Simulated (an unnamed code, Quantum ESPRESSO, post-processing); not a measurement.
# 2H-ZrCl2, 1 layer: capacitance across a vacuum gap, part 3 of 4

How does the Fermi level of 2H-ZrCl2, 1 layer move as charge is added against a counter-electrode?

Quantum ESPRESSO 7.5; plane-wave DFT, PBEsol, GBRV ultrasoft pseudopotentials; geometry by the unnamed code with PAW datasets.

So far: The structure; Geometry from the unnamed code; Ground state: charge -0.0329 e a cell; SCF with pw.x: charge -0.0165 e.

## Step 5: Ground state

File q2.in:

```
&control
  prefix = 'q2'
  outdir = './out'
  pseudo_dir = './pseudo'
  calculation = 'scf'
  tprnfor = .true.
/
&system
  ibrav = 0
  nat = 3
  ntyp = 2
  ecutwfc = 40
  ecutrho = 200
  occupations = 'smearing'
  smearing = 'fd'
  degauss = 0.004
  assume_isolated = 'esm'
  esm_bc = 'bc3'
  tot_charge = 0.0
/
&electrons
  conv_thr = 1e-08
  mixing_beta = 0.4
  electron_maxstep = 120
  mixing_mode = 'local-TF'
  startingpot = 'file'
/
ATOMIC_SPECIES
  Cl  35.4500  cl_pbesol_v1.4.uspp.F.UPF
  Zr  91.2240  zr_pbesol_v1.uspp.F.UPF
CELL_PARAMETERS angstrom
  3.41268871552954 0.00000000000000 0.00000000000000
  -1.70634435776477 2.95547512285707 0.00000000000000
  0.00000000000000 0.00000000000000 19.50845345990000
ATOMIC_POSITIONS crystal
  Cl  0.333333333333 0.666666666667 -0.036488991717
  Zr  0.000000000000 -0.000000000000 0.051259770168
  Cl  0.333333333333 0.666666666667 0.139008650905
K_POINTS automatic
  30 30 1 0 0 0
```

Launch:

```bash
$ cp -r out/q1.save out/q2.save
$ OMP_NUM_THREADS=1 mpirun -n 4 pw.x -nk 4 -in q2.in > q2.out
```

The log of the run:

```text
[banner, memory and clock lines left out]
Program PWSCF v.7.5 starts
[...]
Message from routine setup:
[...]
number of electrons       =        26.00
     number of Kohn-Sham states=           17
     kinetic-energy cutoff     =      40.0000  Ry
     charge density cutoff     =     200.0000  Ry
[...]
number of k points=    91  Fermi-Dirac smearing, width (Ry)=  0.0040
[...]
Dense  grid:    63555 G-vectors     FFT dimensions: (  30,  30, 180)
[...]
The initial density is read from file :
[...]
negative rho (up, down):  8.857E-02 0.000E+00
     Starting wfcs are   21 randomized atomic wfcs
[...]
negative rho (up, down):  8.865E-02 0.000E+00
[...]
estimated scf accuracy    <       0.00480586 Ry
[...]
negative rho (up, down):  8.930E-02 0.000E+00
[...]
estimated scf accuracy    <       0.00363232 Ry
[...]
negative rho (up, down):  8.881E-02 0.000E+00
[...]
estimated scf accuracy    <       0.00043677 Ry
[...]
negative rho (up, down):  8.862E-02 0.000E+00
[...]
estimated scf accuracy    <       0.00014498 Ry
[...]
negative rho (up, down):  8.841E-02 0.000E+00
[...]
estimated scf accuracy    <       0.00003565 Ry
[...]
negative rho (up, down):  8.844E-02 0.000E+00
[...]
estimated scf accuracy    <       0.00001390 Ry
[...]
negative rho (up, down):  8.842E-02 0.000E+00
[...]
estimated scf accuracy    <       0.00001152 Ry
[...]
negative rho (up, down):  8.847E-02 0.000E+00
[...]
estimated scf accuracy    <       0.00001389 Ry
[...]
negative rho (up, down):  8.845E-02 0.000E+00
[...]
estimated scf accuracy    <       0.00000589 Ry
[...]
negative rho (up, down):  8.864E-02 0.000E+00
[...]
estimated scf accuracy    <       0.00000790 Ry
[...]
negative rho (up, down):  8.864E-02 0.000E+00
[...]
estimated scf accuracy    <       0.00000154 Ry
[...]
negative rho (up, down):  8.868E-02 0.000E+00
[...]
estimated scf accuracy    <       0.00000192 Ry
[...]
negative rho (up, down):  8.866E-02 0.000E+00
[...]
estimated scf accuracy    <       0.00000050 Ry
[...]
negative rho (up, down):  8.865E-02 0.000E+00
[...]
estimated scf accuracy    <       0.00000024 Ry
[...]
negative rho (up, down):  8.865E-02 0.000E+00
[...]
estimated scf accuracy    <       0.00000016 Ry
[...]
negative rho (up, down):  8.866E-02 0.000E+00
[...]
estimated scf accuracy    <       0.00000005 Ry
[...]
negative rho (up, down):  8.868E-02 0.000E+00
[...]
the Fermi energy is    -3.6156 ev
!    total energy              =    -165.92304314 Ry
     estimated scf accuracy    <          7.3E-09 Ry
     smearing contrib. (-TS)   =      -0.00000054 Ry
     internal energy E=F+TS    =    -165.92304260 Ry
[...]
one-electron contribution =   -7132.81786532 Ry
     hartree contribution      =    3563.77075508 Ry
     xc contribution           =     -36.45867927 Ry
     ewald contribution        =    3439.58274692 Ry
     convergence has been achieved in  17 iterations
     negative rho (up, down):  8.868E-02 0.000E+00
[...]
Total force =     0.019866     Total SCF correction =     0.000298
[...]
```

Numbers from this step:

| Property | Result |
| --- | --- |
| Fermi energy | -3.616 eV |
| vacuum line at the lower end of the cell, over the Fermi level | 3.616 eV |
| slope of the potential above | 3.62e-6 eV/Å |
| vacuum line at the upper end of the cell, over the Fermi level | 3.616 eV |

The run needed 17 iterations to bring the estimated error under 1e-08 Ry.

The electrode's potential over the Fermi level goes from 1.339 to 3.616 eV, the far face's from 3.216 to 3.616 eV. The neutral sheet has a gap, in which the smearing places the Fermi level.

## Step 6: Ground state: charge 0.0165 e

q3.in, as its differences from the input of step 5:

```diff
@@ -1,3 +1,3 @@
 &control
-  prefix = 'q2'
+  prefix = 'q3'
   outdir = './out'
@@ -18,3 +18,3 @@
   esm_bc = 'bc3'
-  tot_charge = 0.0
+  tot_charge = 0.0165
 /
```

Launch:

```bash
$ cp -r out/q2.save out/q3.save
$ OMP_NUM_THREADS=1 mpirun -n 4 pw.x -nk 4 -in q3.in > q3.out
```

The log of the run:

```text
[banner, memory and clock lines left out]
Program PWSCF v.7.5 starts
[...]
Message from routine setup:
[...]
number of electrons       =        25.98
     number of Kohn-Sham states=           17
     kinetic-energy cutoff     =      40.0000  Ry
     charge density cutoff     =     200.0000  Ry
[...]
number of k points=    91  Fermi-Dirac smearing, width (Ry)=  0.0040
[...]
Dense  grid:    63555 G-vectors     FFT dimensions: (  30,  30, 180)
[...]
The initial density is read from file :
[...]
negative rho (up, down):  8.862E-02 0.000E+00
     Starting wfcs are   21 randomized atomic wfcs
[...]
negative rho (up, down):  8.870E-02 0.000E+00
[...]
estimated scf accuracy    <       0.00472994 Ry
[...]
negative rho (up, down):  8.937E-02 0.000E+00
[...]
estimated scf accuracy    <       0.00356301 Ry
[...]
negative rho (up, down):  8.889E-02 0.000E+00
[...]
estimated scf accuracy    <       0.00044199 Ry
[...]
negative rho (up, down):  8.869E-02 0.000E+00
[...]
estimated scf accuracy    <       0.00015888 Ry
[...]
negative rho (up, down):  8.845E-02 0.000E+00
[...]
estimated scf accuracy    <       0.00003654 Ry
[...]
negative rho (up, down):  8.848E-02 0.000E+00
[...]
estimated scf accuracy    <       0.00001642 Ry
[...]
negative rho (up, down):  8.848E-02 0.000E+00
[...]
estimated scf accuracy    <       0.00001161 Ry
[...]
negative rho (up, down):  8.850E-02 0.000E+00
[...]
estimated scf accuracy    <       0.00001286 Ry
[...]
negative rho (up, down):  8.851E-02 0.000E+00
[...]
estimated scf accuracy    <       0.00000645 Ry
[...]
negative rho (up, down):  8.862E-02 0.000E+00
[...]
estimated scf accuracy    <       0.00000618 Ry
[...]
negative rho (up, down):  8.861E-02 0.000E+00
[...]
estimated scf accuracy    <       0.00000114 Ry
[...]
negative rho (up, down):  8.861E-02 0.000E+00
[...]
estimated scf accuracy    <       0.00000116 Ry
[...]
negative rho (up, down):  8.859E-02 0.000E+00
[...]
estimated scf accuracy    <       0.00000126 Ry
[...]
negative rho (up, down):  8.867E-02 0.000E+00
[...]
estimated scf accuracy    <       0.00000135 Ry
[...]
negative rho (up, down):  8.869E-02 0.000E+00
[...]
estimated scf accuracy    <       0.00000064 Ry
[...]
negative rho (up, down):  8.868E-02 0.000E+00
[...]
estimated scf accuracy    <       0.00000010 Ry
[...]
negative rho (up, down):  8.868E-02 0.000E+00
[...]
estimated scf accuracy    <       0.00000007 Ry
[...]
negative rho (up, down):  8.868E-02 0.000E+00
[...]
estimated scf accuracy    <       0.00000008 Ry
[...]
negative rho (up, down):  8.868E-02 0.000E+00
[...]
estimated scf accuracy    <       0.00000004 Ry
[...]
negative rho (up, down):  8.869E-02 0.000E+00
[...]
estimated scf accuracy    <       0.00000011 Ry
[...]
negative rho (up, down):  8.870E-02 0.000E+00
[...]
estimated scf accuracy    <       0.00000016 Ry
[...]
negative rho (up, down):  8.871E-02 0.000E+00
[...]
the Fermi energy is    -5.9515 ev
!    total energy              =    -165.91704834 Ry
     estimated scf accuracy    <          8.8E-09 Ry
     smearing contrib. (-TS)   =      -0.00015918 Ry
     internal energy E=F+TS    =    -165.91688916 Ry
[...]
one-electron contribution =   -7129.24590034 Ry
     hartree contribution      =    3560.19434346 Ry
     xc contribution           =     -36.44807920 Ry
     ewald contribution        =    3439.58274692 Ry
     convergence has been achieved in  22 iterations
     negative rho (up, down):  8.871E-02 0.000E+00
[...]
Total force =     0.020322     Total SCF correction =     0.000280
[...]
```

Read from the output:

| Property | Result |
| --- | --- |
| Fermi energy | -5.952 eV |
| vacuum line at the lower end of the cell, over the Fermi level | 4.061 eV |
| slope of the potential above | 0.2953 eV/Å |
| vacuum line at the upper end of the cell, over the Fermi level | 5.951 eV |

The electrode's potential over the Fermi level goes from 3.616 to 5.951 eV, the far face's from 3.616 to 4.061 eV. The neutral sheet has a gap, in which the smearing places the Fermi level.

## Step 7: Ground state: charge 0.0329 e

q4.in, as its differences from the input of step 6:

```diff
@@ -1,3 +1,3 @@
 &control
-  prefix = 'q3'
+  prefix = 'q4'
   outdir = './out'
@@ -18,3 +18,3 @@
   esm_bc = 'bc3'
-  tot_charge = 0.0165
+  tot_charge = 0.0329
 /
```

Launch:

```bash
$ cp -r out/q3.save out/q4.save
$ OMP_NUM_THREADS=1 mpirun -n 4 pw.x -nk 4 -in q4.in > q4.out
```

The log of the run:

```text
[banner, memory and clock lines left out]
Program PWSCF v.7.5 starts
[...]
Message from routine setup:
[...]
number of electrons       =        25.97
     number of Kohn-Sham states=           17
     kinetic-energy cutoff     =      40.0000  Ry
     charge density cutoff     =     200.0000  Ry
[...]
number of k points=    91  Fermi-Dirac smearing, width (Ry)=  0.0040
[...]
Dense  grid:    63555 G-vectors     FFT dimensions: (  30,  30, 180)
[...]
The initial density is read from file :
[...]
negative rho (up, down):  8.866E-02 0.000E+00
     Starting wfcs are   21 randomized atomic wfcs
[...]
negative rho (up, down):  8.873E-02 0.000E+00
[...]
estimated scf accuracy    <       0.00468006 Ry
[...]
negative rho (up, down):  8.937E-02 0.000E+00
[...]
estimated scf accuracy    <       0.00350519 Ry
[...]
negative rho (up, down):  8.893E-02 0.000E+00
[...]
estimated scf accuracy    <       0.00043596 Ry
[...]
negative rho (up, down):  8.873E-02 0.000E+00
[...]
estimated scf accuracy    <       0.00015807 Ry
[...]
negative rho (up, down):  8.848E-02 0.000E+00
[...]
estimated scf accuracy    <       0.00003719 Ry
[...]
negative rho (up, down):  8.851E-02 0.000E+00
[...]
estimated scf accuracy    <       0.00001866 Ry
[...]
negative rho (up, down):  8.851E-02 0.000E+00
[...]
estimated scf accuracy    <       0.00001242 Ry
[...]
negative rho (up, down):  8.856E-02 0.000E+00
[...]
estimated scf accuracy    <       0.00001264 Ry
[...]
negative rho (up, down):  8.860E-02 0.000E+00
[...]
estimated scf accuracy    <       0.00000689 Ry
[...]
negative rho (up, down):  8.870E-02 0.000E+00
[...]
estimated scf accuracy    <       0.00000486 Ry
[...]
negative rho (up, down):  8.870E-02 0.000E+00
[...]
estimated scf accuracy    <       0.00000414 Ry
[...]
negative rho (up, down):  8.870E-02 0.000E+00
[...]
estimated scf accuracy    <       0.00000159 Ry
[...]
negative rho (up, down):  8.871E-02 0.000E+00
[...]
estimated scf accuracy    <       0.00000080 Ry
[...]
negative rho (up, down):  8.874E-02 0.000E+00
[...]
estimated scf accuracy    <       0.00000054 Ry
[...]
negative rho (up, down):  8.873E-02 0.000E+00
[...]
estimated scf accuracy    <       0.00000015 Ry
[...]
negative rho (up, down):  8.873E-02 0.000E+00
[...]
estimated scf accuracy    <       0.00000006 Ry
[...]
negative rho (up, down):  8.875E-02 0.000E+00
[...]
estimated scf accuracy    <       0.00000007 Ry
[...]
negative rho (up, down):  8.875E-02 0.000E+00
[...]
estimated scf accuracy    <       0.00000005 Ry
[...]
negative rho (up, down):  8.875E-02 0.000E+00
[...]
estimated scf accuracy    <       0.00000012 Ry
[...]
negative rho (up, down):  8.875E-02 0.000E+00
[...]
estimated scf accuracy    <       0.00000010 Ry
[...]
negative rho (up, down):  8.875E-02 0.000E+00
[...]
estimated scf accuracy    <       0.00000009 Ry
[...]
negative rho (up, down):  8.875E-02 0.000E+00
[...]
estimated scf accuracy    <       0.00000011 Ry
[...]
negative rho (up, down):  8.875E-02 0.000E+00
[...]
estimated scf accuracy    <       0.00000010 Ry
[...]
negative rho (up, down):  8.874E-02 0.000E+00
[...]
estimated scf accuracy    <       0.00000011 Ry
[...]
negative rho (up, down):  8.875E-02 0.000E+00
[...]
the Fermi energy is    -7.8922 ev
!    total energy              =    -165.90870360 Ry
     estimated scf accuracy    <          9.1E-09 Ry
     smearing contrib. (-TS)   =      -0.00023492 Ry
     internal energy E=F+TS    =    -165.90846868 Ry
[...]
one-electron contribution =   -7125.68842472 Ry
     hartree contribution      =    3556.63471375 Ry
     xc contribution           =     -36.43750463 Ry
     ewald contribution        =    3439.58274692 Ry
     convergence has been achieved in  25 iterations
     negative rho (up, down):  8.875E-02 0.000E+00
[...]
Total force =     0.021002     Total SCF correction =     0.000345
[...]
```

Numbers from this step:

| Property | Result |
| --- | --- |
| Fermi energy | -7.892 eV |
| vacuum line at the lower end of the cell, over the Fermi level | 4.118 eV |
| slope of the potential above | 0.5888 eV/Å |
| vacuum line at the upper end of the cell, over the Fermi level | 7.891 eV |

The electrode's potential over the Fermi level goes from 5.951 to 7.891 eV, the far face's from 4.061 to 4.118 eV.

## Step 8: Ground state: charge 0.0659 e

q5.in, as its differences from the input of step 7:

```diff
@@ -1,3 +1,3 @@
 &control
-  prefix = 'q4'
+  prefix = 'q5'
   outdir = './out'
@@ -18,3 +18,3 @@
   esm_bc = 'bc3'
-  tot_charge = 0.0329
+  tot_charge = 0.0659
 /
```

Launch:

```bash
$ cp -r out/q4.save out/q5.save
$ OMP_NUM_THREADS=1 mpirun -n 4 pw.x -nk 4 -in q5.in > q5.out
```

The log of the run:

```text
[banner, memory and clock lines left out]
Program PWSCF v.7.5 starts
[...]
Message from routine setup:
[...]
number of electrons       =        25.93
     number of Kohn-Sham states=           17
     kinetic-energy cutoff     =      40.0000  Ry
     charge density cutoff     =     200.0000  Ry
[...]
number of k points=    91  Fermi-Dirac smearing, width (Ry)=  0.0040
[...]
Dense  grid:    63555 G-vectors     FFT dimensions: (  30,  30, 180)
[...]
The initial density is read from file :
[...]
negative rho (up, down):  8.864E-02 0.000E+00
     Starting wfcs are   21 randomized atomic wfcs
[...]
negative rho (up, down):  8.875E-02 0.000E+00
[...]
estimated scf accuracy    <       0.01993128 Ry
[...]
negative rho (up, down):  8.995E-02 0.000E+00
[...]
estimated scf accuracy    <       0.01448215 Ry
[...]
negative rho (up, down):  8.980E-02 0.000E+00
[...]
estimated scf accuracy    <       0.00198229 Ry
[...]
negative rho (up, down):  8.923E-02 0.000E+00
[...]
estimated scf accuracy    <       0.00068917 Ry
[...]
negative rho (up, down):  8.857E-02 0.000E+00
[...]
estimated scf accuracy    <       0.00012636 Ry
[...]
negative rho (up, down):  8.860E-02 0.000E+00
[...]
estimated scf accuracy    <       0.00073710 Ry
[...]
negative rho (up, down):  8.859E-02 0.000E+00
[...]
estimated scf accuracy    <       0.00042720 Ry
[...]
negative rho (up, down):  8.857E-02 0.000E+00
[...]
estimated scf accuracy    <       0.00033923 Ry
[...]
negative rho (up, down):  8.865E-02 0.000E+00
[...]
estimated scf accuracy    <       0.00031861 Ry
[...]
negative rho (up, down):  8.863E-02 0.000E+00
[...]
estimated scf accuracy    <       0.00015173 Ry
[...]
negative rho (up, down):  8.866E-02 0.000E+00
[...]
estimated scf accuracy    <       0.00002203 Ry
[...]
negative rho (up, down):  8.864E-02 0.000E+00
[...]
estimated scf accuracy    <       0.00002904 Ry
[...]
negative rho (up, down):  8.864E-02 0.000E+00
[...]
estimated scf accuracy    <       0.00001387 Ry
[...]
negative rho (up, down):  8.872E-02 0.000E+00
[...]
estimated scf accuracy    <       0.00004096 Ry
[...]
negative rho (up, down):  8.871E-02 0.000E+00
[...]
estimated scf accuracy    <       0.00003629 Ry
[...]
negative rho (up, down):  8.871E-02 0.000E+00
[...]
estimated scf accuracy    <       0.00001802 Ry
[...]
negative rho (up, down):  8.872E-02 0.000E+00
[...]
estimated scf accuracy    <       0.00000854 Ry
[...]
negative rho (up, down):  8.874E-02 0.000E+00
[...]
estimated scf accuracy    <       0.00000448 Ry
[...]
negative rho (up, down):  8.879E-02 0.000E+00
[...]
estimated scf accuracy    <       0.00000012 Ry
[...]
negative rho (up, down):  8.879E-02 0.000E+00
[...]
estimated scf accuracy    <       0.00000027 Ry
[...]
negative rho (up, down):  8.879E-02 0.000E+00
[...]
estimated scf accuracy    <       0.00000014 Ry
[...]
negative rho (up, down):  8.881E-02 0.000E+00
[...]
estimated scf accuracy    <       0.00000010 Ry
[...]
negative rho (up, down):  8.882E-02 0.000E+00
[...]
estimated scf accuracy    <       0.00000007 Ry
[...]
negative rho (up, down):  8.882E-02 0.000E+00
[...]
estimated scf accuracy    <       0.00000004 Ry
[...]
negative rho (up, down):  8.882E-02 0.000E+00
[...]
estimated scf accuracy    <       0.00000001 Ry
[...]
negative rho (up, down):  8.882E-02 0.000E+00
[...]
the Fermi energy is   -11.7747 ev
!    total energy              =    -165.88485058 Ry
     estimated scf accuracy    <          4.5E-09 Ry
     smearing contrib. (-TS)   =      -0.00033133 Ry
     internal energy E=F+TS    =    -165.88451925 Ry
[...]
one-electron contribution =   -7118.49028804 Ry
     hartree contribution      =    3549.43868919 Ry
     xc contribution           =     -36.41566732 Ry
     ewald contribution        =    3439.58274692 Ry
     convergence has been achieved in  26 iterations
     negative rho (up, down):  8.882E-02 0.000E+00
[...]
Total force =     0.022423     Total SCF correction =     0.000208
[...]
```

Numbers from this step:

| Item | Value |
| --- | --- |
| Fermi energy | -11.77 eV |
| vacuum line at the lower end of the cell, over the Fermi level | 4.189 eV |
| slope of the potential above | 1.179 eV/Å |
| vacuum line at the upper end of the cell, over the Fermi level | 11.77 eV |

The electrode's potential over the Fermi level goes from 7.891 to 11.772 eV, the far face's from 4.118 to 4.189 eV.

Gauss's law asks for a slope of 180.95 q/A = 1.182 eV/Å in the gap; the run gives 1.179.

Each curve counts from the Fermi level of its own run.

The potential energy (potential at -0.0165 e) oscillates, so the rows of the table below give means over windows of 2 Å about each position, cut where the curve ends. Its maxima inside the range that stand out by 2 % of the span (Å: eV): 0.0: -5.38, 1.9: -5.43, 4.5: 2.78. Its minima: -0.7: -15.4, 1.0: -24.8, 2.7: -15.5.

The runs together. Potential energy against z; means over each step:

| z (Å) | potential at -0.0165 e (eV) | potential at 0 e (eV) | potential at 0.0165 e (eV) | potential at 0.0329 e (eV) | potential at 0.0659 e (eV) |
| --- | --- | --- | --- | --- | --- |
| -8 | 3.22 | 3.62 | 4.06 | 4.12 | 4.19 |
| -6 | 3.22 | 3.62 | 4.06 | 4.12 | 4.19 |
| -4 | 3.21 | 3.61 | 4.06 | 4.11 | 4.19 |
| -2 | 0.854 | 1.26 | 1.70 | 1.76 | 1.83 |
| 0 | -12.9 | -12.4 | -12.0 | -11.9 | -11.9 |
| 2 | -12.9 | -12.4 | -12.0 | -11.9 | -11.7 |
| 4 | 0.622 | 1.26 | 1.95 | 2.24 | 2.81 |
| 6 | 2.44 | 3.61 | 4.84 | 5.67 | 7.34 |
| 8 | 1.86 | 3.62 | 5.43 | 6.86 | 9.70 |

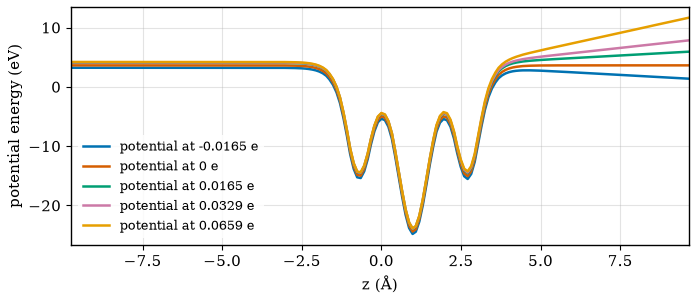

Potential energy, plotted against z.

## Step 9: Potential against charge, and the capacitance

Table of electrode's potential less the Fermi level by charge of the slab:

| charge of the slab (1e13 e/cm²) | electrode's potential less the Fermi level (eV) |
| --- | --- |
| -1.64 | 1.34 |
| 0.00 | 3.62 |
| 1.64 | 5.95 |
| 3.26 | 7.89 |
| 6.53 | 11.8 |

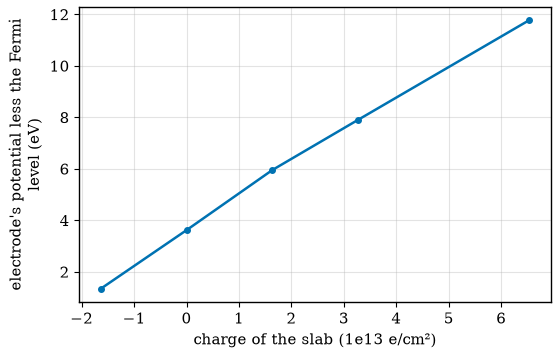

Electrode's potential less the Fermi level against charge of the slab.

Slopes between neighbouring charges; a slope that includes zero charge spans the gap. The differential capacitance by charge of the slab:

| charge of the slab (1e13 e/cm²) | differential capacitance (μF/cm²) |
| --- | --- |
| -0.82 | 1.15 |
| 0.82 | 1.12 |
| 2.45 | 1.34 |
| 4.90 | 1.35 |

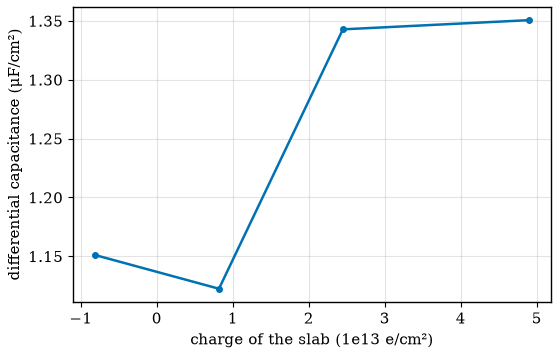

Differential capacitance against charge of the slab.

(Part 3 of 4 ends here.)

[Logs are printed without paths, hosts, clocks, repeated set-up lines and the standing remarks that a program may print on its own settings, such as how far it seeks lower states.]

[Hosts, paths, dates, database ids (printed as entryN), source tags and the programs' standing remarks are cut or masked in the printed files.]

[Maps of the electrostatic potential energy from the unnamed code leave out the sawtooth potential of an applied field or a dipole correction, so their vacuum need not be flat; planar profiles and work functions include it.]
